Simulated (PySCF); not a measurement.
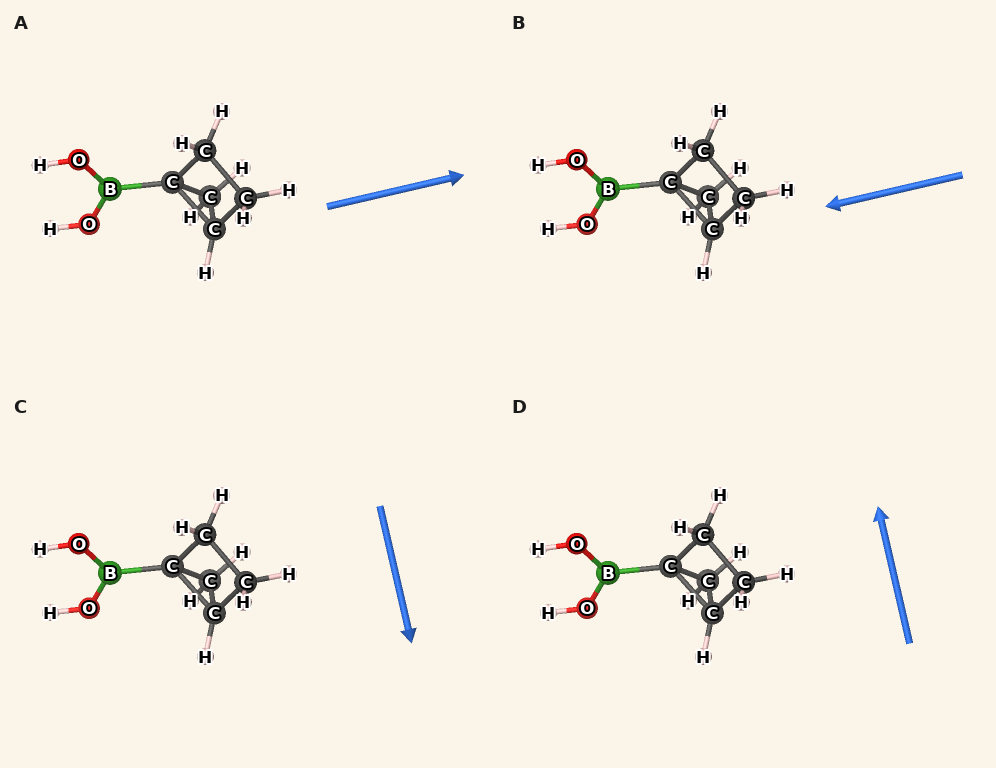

The same molecule four times, each with an arrow. The computed structure is the end point of a PBE0-D3(BJ)/def2-SVP optimisation. No frequency run is at hand to confirm it as a minimum. Level of theory: PBE0/pcSseg-1 in chloroform (IEF-PCM) (PySCF 2.14.0).

Question: Which arrow points along the dipole moment, from the negative to the positive end?

Answer: B. The dipole moment is 2.89 D.

Run time: the PBE0/pcSseg-1 NMR shielding run behind this (17 atoms in its input) took 20 s of wall time on one thread of Arm Neoverse V2, with a peak memory of 1 GiB. The host was shared with other jobs, which can slow a run.
